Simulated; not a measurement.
# GeH4O3: molecular dynamics, part 2 of 2

The plan is to follow the molecule's vibrations and see whether its bonds hold. The start is relaxed first. Runs: 100 steps of 0.25 fs under a Langevin thermostat at 1000 K; 100 steps of 0.25 fs under a Nosé-Hoover thermostat at 1000 K; 100 steps of 1 fs at constant energy, with velocities drawn for 700 K. SMILES of the start: [OH][GeH]([OH])[OH].

RKS CAM-B3LYP/def2-SVP.

### Step 9. The trajectory

The trajectory, every 6 steps (energies from step 0):

| time (fs) | T (K) | potential energy change (meV/atom) | conserved energy change (meV/atom) |
| --- | --- | --- | --- |
| 0.0 | 1000 | 0.0 | 0.00 |
| 1.5 | 875 | 12.2 | 0.05 |
| 3.0 | 729 | 26.4 | 0.07 |
| 4.5 | 688 | 30.3 | 0.03 |
| 6.0 | 552 | 43.5 | 0.06 |
| 7.5 | 465 | 51.9 | 0.07 |
| 9.0 | 425 | 55.8 | 0.02 |
| 10.5 | 254 | 72.4 | 0.08 |
| 12.0 | 235 | 74.3 | 0.08 |
| 13.5 | 353 | 62.8 | 0.03 |
| 15.0 | 401 | 58.2 | 0.08 |
| 16.5 | 535 | 45.2 | 0.03 |
| 18.0 | 576 | 41.2 | 0.03 |
| 19.5 | 543 | 44.5 | 0.08 |
| 21.0 | 659 | 33.2 | 0.04 |
| 22.5 | 727 | 26.6 | 0.02 |
| 24.0 | 649 | 34.2 | 0.07 |
| 25.0 | 615 | 37.5 | 0.04 |

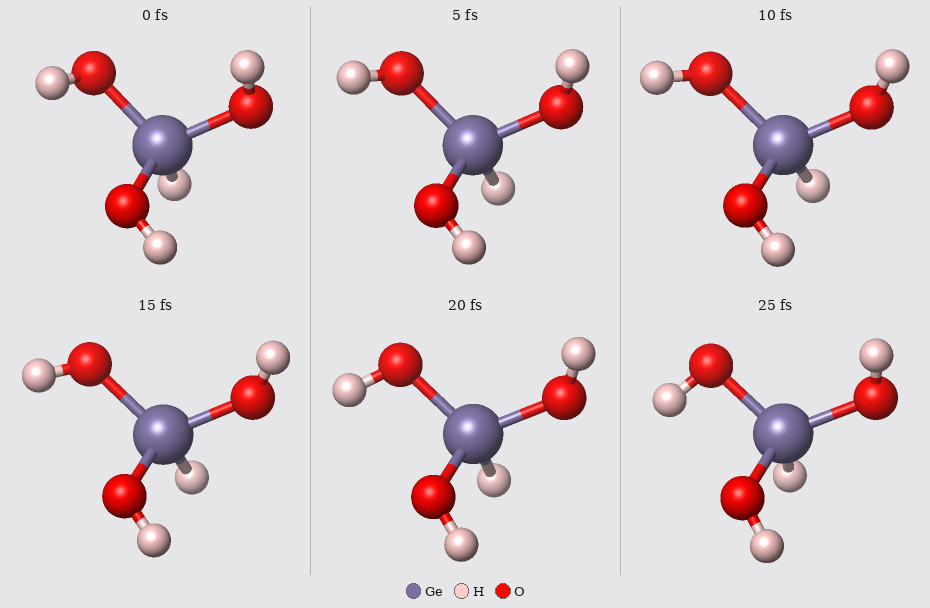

Six frames of the run, seen from a chosen angle. Sticks join atoms within a bonding distance in each frame.

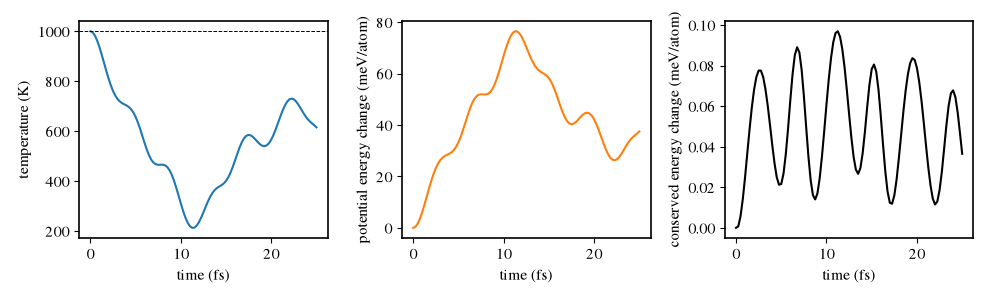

Time series of the run, each on its own scale. The dashed line is the set temperature.

### Step 10. Snapshots as a file

Extended XYZ, with forces in eV/Å:

```xyz
8
time_fs=3.0 T=729 dE=0.2110
Ge   -0.053   -0.069    0.224    0.611    0.275    0.710
H    -0.071    0.175    1.808    0.258   -0.276   -1.196
O     1.500    0.052   -0.622    0.450   -0.975   -0.473
H     1.867   -0.751   -1.097   -0.987    1.293    1.015
O    -1.141    1.191   -0.306   -0.373    0.851   -1.438
H    -1.177    1.512   -1.249    0.284   -0.758    1.440
O    -0.586   -1.670   -0.247   -1.005   -0.561    0.236
H    -1.480   -1.903    0.083    0.761    0.151   -0.294
8
time_fs=6.2 T=525 dE=0.3691
Ge   -0.059   -0.069    0.218    1.070    0.512    0.289
H    -0.200    0.217    1.779    0.573   -0.389   -0.978
O     1.514    0.030   -0.630   -1.539    2.155    1.451
H     1.970   -0.684   -1.022    0.404   -1.639   -0.514
O    -1.139    1.196   -0.294   -0.223   -0.121    1.119
H    -1.264    1.611   -1.129    0.176    0.185   -1.255
O    -0.571   -1.669   -0.237    0.482   -0.315   -0.444
H    -1.423   -1.890    0.110   -0.943   -0.390    0.331
8
time_fs=9.5 T=373 dE=0.4869
Ge   -0.063   -0.068    0.213    1.436    0.302   -1.210
H    -0.273    0.222    1.664    0.603   -0.177    0.758
O     1.521    0.017   -0.631   -0.298    0.314    0.426
H     2.076   -0.720   -0.964   -1.050    0.360    0.589
O    -1.140    1.202   -0.278   -0.614    0.838   -0.493
H    -1.328    1.707   -1.085    0.495   -0.673    0.154
O    -0.556   -1.670   -0.230   -1.091   -0.969    0.068
H    -1.422   -1.906    0.155    0.519    0.005   -0.291
8
time_fs=12.5 T=275 dE=0.5629
Ge   -0.065   -0.067    0.206    1.524    0.154   -1.884
H    -0.288    0.211    1.617    0.510   -0.029    1.672
O     1.525    0.009   -0.630   -0.256    0.214    0.398
H     2.101   -0.749   -0.874   -1.115    0.492    0.524
O    -1.143    1.212   -0.264   -0.628    0.928   -0.697
H    -1.347    1.747   -1.052    0.547   -0.803    0.263
O    -0.546   -1.676   -0.223   -0.875   -0.914   -0.076
H    -1.395   -1.925    0.180    0.292   -0.042   -0.201
8
time_fs=15.5 T=434 dE=0.4396
Ge   -0.066   -0.065    0.198    1.025    0.464   -0.188
H    -0.257    0.194    1.694    0.588   -0.249    0.093
O     1.526    0.004   -0.625   -1.835    2.274    0.758
H     2.048   -0.760   -0.744    0.608   -1.663   -0.049
O    -1.150    1.226   -0.253    0.053   -0.626    1.267
H    -1.324    1.732   -1.017    0.072    0.488   -1.625
O    -0.541   -1.686   -0.217    0.362   -0.295   -0.646
H    -1.353   -1.952    0.192   -0.874   -0.393    0.390
8
time_fs=18.8 T=547 dE=0.3521
Ge   -0.065   -0.063    0.189    0.439    0.456    1.393
H    -0.169    0.152    1.786    0.412   -0.285   -1.208
O     1.518    0.007   -0.617    0.349   -0.990    0.304
H     2.007   -0.868   -0.600   -1.033    1.442   -0.011
O    -1.157    1.239   -0.236   -0.276    0.703   -1.087
H    -1.281    1.730   -1.084    0.474   -0.980    0.855
O    -0.535   -1.700   -0.213   -1.107   -0.623    0.156
H    -1.359   -2.007    0.227    0.741    0.277   -0.402
8
time_fs=22.0 T=727 dE=0.2124
Ge   -0.063   -0.060    0.181   -0.142    0.229    1.594
H    -0.040    0.084    1.770    0.092   -0.082   -0.980
O     1.511    0.008   -0.606   -0.180   -0.073    0.147
H     1.892   -0.875   -0.461    0.111    0.244   -0.280
O    -1.166    1.255   -0.224    0.189   -0.222   -0.159
H    -1.198    1.653   -1.102    0.145   -0.231   -0.087
O    -0.535   -1.717   -0.209    0.048    0.194   -0.396
H    -1.318   -2.045    0.236   -0.263   -0.059    0.160
8
time_fs=25.0 T=615 dE=0.3000
Ge   -0.062   -0.057    0.176   -0.822   -0.066    0.745
H     0.089    0.014    1.674   -0.083    0.158    0.490
O     1.504    0.008   -0.595   -0.441    1.006   -0.409
H     1.791   -0.861   -0.351    1.052   -1.098   -0.173
O    -1.173    1.269   -0.214    0.481   -0.751    0.264
H    -1.106    1.556   -1.122   -0.074    0.236   -0.654
O    -0.535   -1.732   -0.207    0.324    0.613   -0.544
H    -1.294   -2.082    0.253   -0.438   -0.097    0.281
```

On run 2: Against a set 1000 K the second half averages 548 K, going from 275 to 615 K over that half; 44 meV/atom has gone into potential energy, and a thermostat that acts over some 300 fs has not made it up in 25 fs. The conserved energy strays from its start by at most 0.10 meV/atom, 0.2 % of the mean kinetic energy, so a step of 0.25 fs is short enough over this time. No bond forms or breaks.

### Step 11. Run 3

100 steps of 1 fs at constant energy, with velocities drawn for 700 K, starting from the last frame of an earlier run, with new velocities.

The input, input.yaml:

```yaml
crystal:
  periodic: [false, false, false]
  atoms:
    - { symbol: Ge, position_ang: [-0.062272, -0.057091, 0.176356] }
    - { symbol: H, position_ang: [0.088866, 0.013714, 1.674319] }
    - { symbol: O, position_ang: [1.504172, 0.00775, -0.595129] }
    - { symbol: H, position_ang: [1.791192, -0.861395, -0.351514] }
    - { symbol: O, position_ang: [-1.173467, 1.269086, -0.21397] }
    - { symbol: H, position_ang: [-1.105612, 1.555639, -1.12165] }
    - { symbol: O, position_ang: [-0.534672, -1.732503, -0.207164] }
    - { symbol: H, position_ang: [-1.294547, -2.081475, 0.253123] }
basis:
  gaussian: { orbitals: def2-SVP }
hamiltonian:
  xc: cam_b3lyp
md:
  timestep: 1.0
  n_steps: 100
  ensemble: nve
  temperature: 700.0
  initial_velocities: maxwell_boltzmann
  seed: 494058
```

Run with:

```sh
$ dft run input.yaml --threads 2 --pin off --max-ram 3072MiB --backend cpu --events-out ev --progress --plain --runs-dir out
```

Standard output (excerpt; [...] marks lines left out):

```text
Warning: RAYON_NUM_THREADS=2 ignored (pool sized by the plan → 2); use --threads N
[...]
Functional definition: CAM-B3LYP
[...]
973 factors; integrals over basis functions are off by at most 3.0e-4 eV
257 factors; integrals over basis functions are off by at most 1.1e-6 eV
[...]
mean field -62715.39792143 eV, -2304.7483635891 hartree, gradient 2.1e-5 eV, S^2 0.000000; 0 other end points of the search recorded, 0 dependent functions left out
[...]
reference -62715.39802187 eV, -2304.7483672802 hartree; 30, 30 occupied and 64, 64 virtual orbitals, 973 factors
md step     0: t =     0.00 fs  T =   700.0 K  F+E_penalty+E_count = -62715.39792143 eV  E_kin = 0.542892 eV  conserved = -62714.85502944 eV  (27 SCF iters)
[...]
md step    12: t =    12.00 fs  T =   477.8 K  F+E_penalty+E_count = -62715.22075472 eV  E_kin = 0.370596 eV  conserved = -62714.85015871 eV  (27 SCF iters)
[...]
md step    24: t =    24.00 fs  T =   426.0 K  F+E_penalty+E_count = -62715.17943940 eV  E_kin = 0.330391 eV  conserved = -62714.84904811 eV  (27 SCF iters)
[...]
md step    36: t =    36.00 fs  T =   823.7 K  F+E_penalty+E_count = -62715.49138158 eV  E_kin = 0.638849 eV  conserved = -62714.85253219 eV  (27 SCF iters)
[...]
md step    48: t =    48.00 fs  T =   326.7 K  F+E_penalty+E_count = -62715.09603008 eV  E_kin = 0.253358 eV  conserved = -62714.84267253 eV  (27 SCF iters)
md step    49: t =    49.00 fs  T =   349.2 K  F+E_penalty+E_count = -62715.11406535 eV  E_kin = 0.270789 eV  conserved = -62714.84327648 eV  (27 SCF iters)
```

### Step 12. The output, continued: dynamics from the last frame of an earlier run

The log, continued (excerpt; [...] marks lines left out):

```text
md step    50: t =    50.00 fs  T =   471.3 K  F+E_penalty+E_count = -62715.21485442 eV  E_kin = 0.365485 eV  conserved = -62714.84936956 eV  (26 SCF iters)
[...]
md step    62: t =    62.00 fs  T =   540.8 K  F+E_penalty+E_count = -62715.27322620 eV  E_kin = 0.419437 eV  conserved = -62714.85378956 eV  (27 SCF iters)
[...]
md step    74: t =    74.00 fs  T =   569.0 K  F+E_penalty+E_count = -62715.28795110 eV  E_kin = 0.441271 eV  conserved = -62714.84667982 eV  (27 SCF iters)
[...]
md step    86: t =    86.00 fs  T =   442.2 K  F+E_penalty+E_count = -62715.18583169 eV  E_kin = 0.342935 eV  conserved = -62714.84289632 eV  (28 SCF iters)
[...]
md step    98: t =    98.00 fs  T =   812.5 K  F+E_penalty+E_count = -62715.48061601 eV  E_kin = 0.630106 eV  conserved = -62714.85050955 eV  (27 SCF iters)
[...]
md step   100: t =   100.00 fs  T =   675.7 K  F+E_penalty+E_count = -62715.37140002 eV  E_kin = 0.524062 eV  conserved = -62714.84733828 eV  (27 SCF iters)
Total energy: -62715.37150346 eV, -2304.7473927465 hartree
Atom 0 at    -0.031815    -0.065439     0.219721 Å, force     0.497190    -0.657330     1.594593 eV/Å
Atom 1 at     0.296851     0.024251     1.828433 Å, force    -0.477820     0.108991    -1.648379 eV/Å
Atom 2 at     1.526827     0.055647    -0.544593 Å, force     0.355423     0.975537     0.618413 eV/Å
Atom 3 at     1.794641    -0.386872    -1.341543 Å, force    -0.238855    -0.447317    -0.585599 eV/Å
Atom 4 at    -1.247029     1.099489    -0.363430 Å, force     1.618046     1.213391    -0.539403 eV/Å
Atom 5 at    -0.717022     1.870565    -0.735693 Å, force    -1.195371    -1.170183     0.564135 eV/Å
Atom 6 at    -0.640810    -1.657363    -0.243407 Å, force    -0.218795     0.412904     0.181608 eV/Å
Atom 7 at    -1.596459    -1.540961    -0.276132 Å, force    -0.339818    -0.435995    -0.185367 eV/Å
Dipole moment:    -0.033330     0.207487    -0.182790 e Å
```

It took 4.2 min on 2 threads of Arm Neoverse V1, shared host; peak memory 0.23 GiB.

### Step 13. What the atoms did

The trajectory, every 4 steps (energies from step 0):

| time (fs) | T (K) | potential energy change (meV/atom) | total energy change (meV/atom) |
| --- | --- | --- | --- |
| 0.0 | 700 | 0.0 | 0.00 |
| 4.0 | 366 | 33.3 | 0.90 |
| 8.0 | 451 | 24.6 | 0.45 |
| 12.0 | 478 | 22.1 | 0.61 |
| 16.0 | 713 | -1.3 | -0.07 |
| 20.0 | 617 | 8.2 | 0.09 |
| 24.0 | 426 | 27.3 | 0.75 |
| 28.0 | 439 | 26.0 | 0.69 |
| 32.0 | 628 | 7.7 | 0.71 |
| 36.0 | 824 | -11.7 | 0.31 |
| 40.0 | 508 | 19.9 | 1.24 |
| 44.0 | 432 | 27.2 | 1.22 |
| 48.0 | 327 | 37.7 | 1.54 |
| 52.0 | 654 | 5.2 | 0.68 |
| 56.0 | 460 | 24.7 | 1.47 |
| 60.0 | 605 | 9.9 | 0.69 |
| 64.0 | 290 | 41.5 | 1.69 |
| 68.0 | 528 | 16.9 | 0.29 |
| 72.0 | 433 | 27.0 | 1.07 |
| 76.0 | 751 | -5.0 | -0.01 |
| 80.0 | 485 | 21.9 | 1.01 |
| 84.0 | 573 | 12.9 | 0.58 |
| 88.0 | 553 | 14.9 | 0.72 |
| 92.0 | 839 | -13.4 | 0.12 |
| 96.0 | 752 | -4.6 | 0.45 |
| 100.0 | 676 | 3.3 | 0.96 |

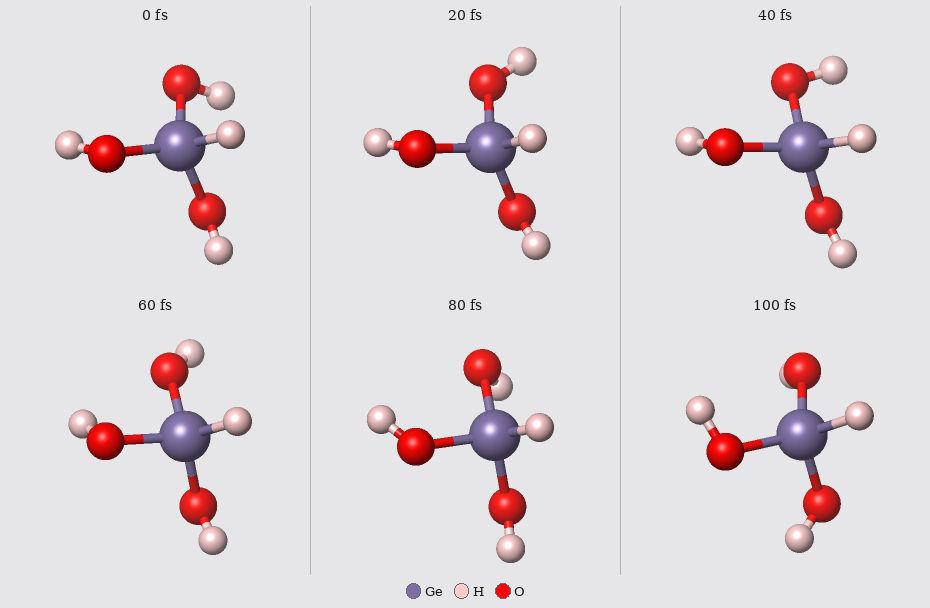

Six frames of the run, seen from a chosen angle. Sticks join atoms within a bonding distance in each frame.

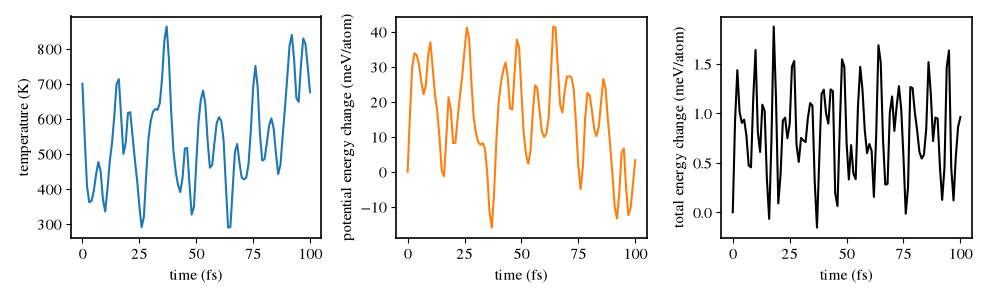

Time series of the run, each on its own scale.

### Step 14. Frames from the trajectory

Positions (Å) and forces (eV/Å):

```xyz
8
time_fs=12.0 T=478 dE=0.1772
Ge   -0.069   -0.074    0.175   -0.879   -0.056    2.773
H    -0.027   -0.131    1.845   -0.001    0.497   -1.768
O     1.462    0.043   -0.608    1.629   -0.502   -0.003
H     2.095   -0.651   -0.284   -0.899    0.913   -0.546
O    -1.111    1.295   -0.236    0.100   -0.434    0.200
H    -1.202    1.730   -1.094    0.328   -0.426   -0.005
O    -0.534   -1.725   -0.188   -0.517   -0.544   -0.557
H    -1.210   -2.208    0.314    0.238    0.553   -0.093
8
time_fs=25.0 T=352 dE=0.2772
Ge   -0.088   -0.092    0.199    2.382    0.491    2.118
H    -0.082    0.281    1.837    0.105   -0.946   -1.726
O     1.472    0.099   -0.646   -2.422    1.156   -0.246
H     2.324   -0.263   -0.521    1.107   -0.938    0.592
O    -1.038    1.286   -0.254   -0.442    0.068   -0.701
H    -0.963    1.472   -1.196   -0.130    0.202   -0.256
O    -0.559   -1.738   -0.226   -0.097    0.568    0.043
H    -1.184   -1.982    0.457   -0.503   -0.601    0.175
8
time_fs=38.0 T=769 dE=-0.0491
Ge   -0.068   -0.106    0.234    0.022    0.317    0.474
H     0.044   -0.056    1.824   -0.062    0.095   -1.030
O     1.412    0.205   -0.693    1.039   -1.339    1.211
H     2.141   -0.346   -0.295   -0.823    0.812   -0.870
O    -1.000    1.276   -0.348   -0.224   -0.364   -0.840
H    -0.881    1.375   -1.326   -0.110   -0.073    1.131
O    -0.625   -1.725   -0.242   -0.342    0.035    0.253
H    -1.295   -2.166    0.318    0.500    0.518   -0.329
8
time_fs=50.0 T=471 dE=0.1831
Ge   -0.045   -0.115    0.261   -1.654    0.549   -3.288
H     0.159   -0.231    1.657    0.200    0.347    2.579
O     1.361    0.255   -0.684    0.368    0.006   -0.222
H     2.082   -0.328   -0.486    0.948   -0.522   -0.059
O    -0.998    1.229   -0.427   -0.340   -0.367    0.622
H    -0.824    1.391   -1.373    0.157   -0.294    0.583
O    -0.681   -1.680   -0.260    0.722    0.303   -0.697
H    -1.359   -2.173    0.191   -0.401   -0.023    0.482
8
time_fs=62.0 T=541 dE=0.1247
Ge   -0.043   -0.115    0.271    0.505    0.188   -1.581
H     0.129    0.060    1.716    0.061   -0.072    1.224
O     1.395    0.258   -0.669    0.881   -0.174   -0.361
H     2.189   -0.222   -0.977   -0.990    0.024    0.591
O    -1.028    1.148   -0.430   -0.705    0.058    1.159
H    -0.562    1.242   -1.248    0.297    0.624   -1.344
O    -0.712   -1.633   -0.303   -0.212   -0.446    0.740
H    -1.429   -1.881    0.307    0.164   -0.203   -0.428
8
time_fs=75.0 T=688 dE=0.0134
Ge   -0.031   -0.109    0.269    0.197    0.875   -0.099
H     0.009    0.174    1.829    0.163   -0.515   -0.917
O     1.460    0.263   -0.656   -0.750   -0.073    1.010
H     1.834   -0.508   -1.067    0.458   -0.675   -0.404
O    -1.079    1.089   -0.428   -0.014    1.564   -1.154
H    -0.661    1.544   -1.211   -0.601   -0.786    1.241
O    -0.738   -1.618   -0.303    0.818   -0.302    0.181
H    -1.547   -1.861    0.150   -0.270   -0.088    0.143
8
time_fs=88.0 T=553 dE=0.1196
Ge   -0.018   -0.087    0.248   -1.435    0.023    1.306
H     0.139   -0.194    1.909   -0.160    0.526   -1.923
O     1.494    0.188   -0.598    0.164   -1.701   -0.717
H     1.617   -0.644   -1.134    0.187    1.237    0.518
O    -1.172    1.101   -0.424    0.041   -0.539    0.966
H    -0.842    1.786   -1.006    0.406    0.148   -0.118
O    -0.713   -1.637   -0.270    0.127   -0.162    0.009
H    -1.649   -1.856   -0.095    0.670    0.467   -0.041
8
time_fs=100.0 T=676 dE=0.0265
Ge   -0.032   -0.065    0.220    0.497   -0.657    1.595
H     0.297    0.024    1.828   -0.478    0.109   -1.648
O     1.527    0.056   -0.545    0.355    0.976    0.618
H     1.795   -0.387   -1.341   -0.239   -0.447   -0.586
O    -1.247    1.099   -0.363    1.618    1.213   -0.539
H    -0.717    1.871   -0.736   -1.195   -1.170    0.564
O    -0.641   -1.657   -0.243   -0.219    0.413    0.182
H    -1.597   -1.541   -0.276   -0.340   -0.436   -0.185
```

On run 3: The temperature starts at 700 K and averages 576 K in the second half, where it ranges from 290 to 839 K. The total energy strays from its start by at most 1.88 meV/atom, 3.5 % of the mean kinetic energy, fair for a step of 1 fs. The bonding pattern survives the run.

### Step 15. What came out

What follows sums up all 2 parts.

| quantity | value |
| --- | --- |
| relaxation of the start | 11 moves, 0.338 eV lower |
| run 1: length | 100 steps of 0.25 fs |
| run 1: temperature, first and last step | 875 and 423 K |
| run 1: temperature, second half | mean 568 K, from 380 to 700 K |
| run 1: potential energy, second half | +39 meV/atom from this run's first step |
| run 1: bonds formed or broken | 0 |
| run 2: length | 100 steps of 0.25 fs |
| run 2: temperature, first and last step | 1000 and 615 K |
| run 2: temperature, second half | mean 548 K, from 275 to 730 K |
| run 2: potential energy, second half | +44 meV/atom from this run's first step |
| run 2: largest change of the conserved energy | 0.10 meV/atom |
| run 2: bonds formed or broken | 0 |
| run 3: length | 100 steps of 1 fs |
| run 3: temperature, first and last step | 700 and 676 K |
| run 3: temperature, second half | mean 576 K, from 290 to 839 K |
| run 3: potential energy, second half | +13 meV/atom from this run's first step |
| run 3: largest change of the total energy | 1.88 meV/atom |
| run 3: bonds formed or broken | 0 |

**Reading.** Mean temperatures of the second halves: 568 K, 548 K, 576 K. No bond formed or broke in any run. Averages from a run of 100 fs with 8 atoms are rough. The nuclei move classically, without zero-point motion, which matters most for hydrogen.
